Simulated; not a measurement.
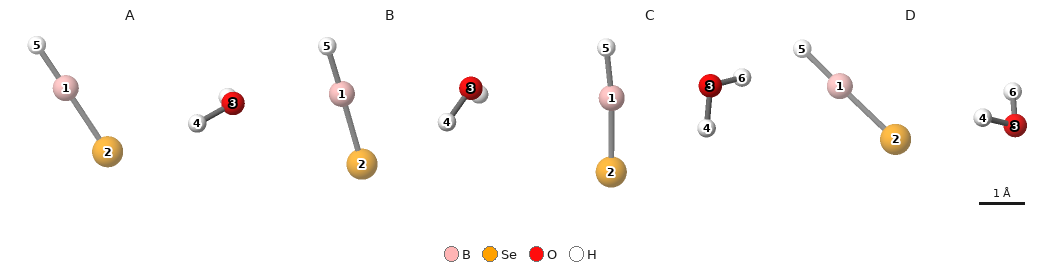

4 geometries from one relaxation of BH$_{3}$SeO, in shuffled order. The picture is a ball-and-stick view, seen from a free direction.

These are results of an electronic-structure code, RKS PBE0-D4/def2-TZVP, not measurements. Set-up: force threshold 0.005 eV/Å; at most 200 steps.

**Order the frames from highest to lowest energy.**

D, A, B, C. They are steps 0, 13, 22, 50, at +3.44 kcal/mol, +1.59 kcal/mol, +0.74 kcal/mol relative to the last. After 39 accepted moves (50 points after the start) the energy has fallen by 3.44 kcal/mol. The largest force component goes from 0.89 to 0.0031 eV/Å. The line search rejected the trial steps at points 2, 6, 8, 16, 20, 25, 29, 31 and more of the run, counted from 0. The forces were under the threshold at step 32 (counted from 0), but the run went on from there. The atom that moves furthest after the best rigid fit is H5 (1.57 Å). Largest moves by element: H 1.57 Å, O 1.36 Å, Se 0.96 Å, B 0.83 Å. Among the contacts that change: B1–H5 1.199 → 1.174 Å, O3–H4 0.976 → 0.962 Å, B1–Se2 1.747 → 1.739 Å. Among the angles between lasting bonds that change: Se2–B1–H5 178.6° → 173.0°, H4–O3–H6 101.4° → 104.9°.

Limits of the set-up: the start holds two separate molecules, 3.0 Å apart at their closest, whose relative position is a soft coordinate.

Run time: the PBE0-D4/def2-TZVP run behind this (6 atoms in its input) needed 1.8 min of wall time on 2 threads of Arm Neoverse V1. Launch command: `dft run in.yaml --threads 2 --pin off --events-out ev --progress --plain --max-ram 4352MiB`. The host was shared, so the time is rough. The program was a development build.
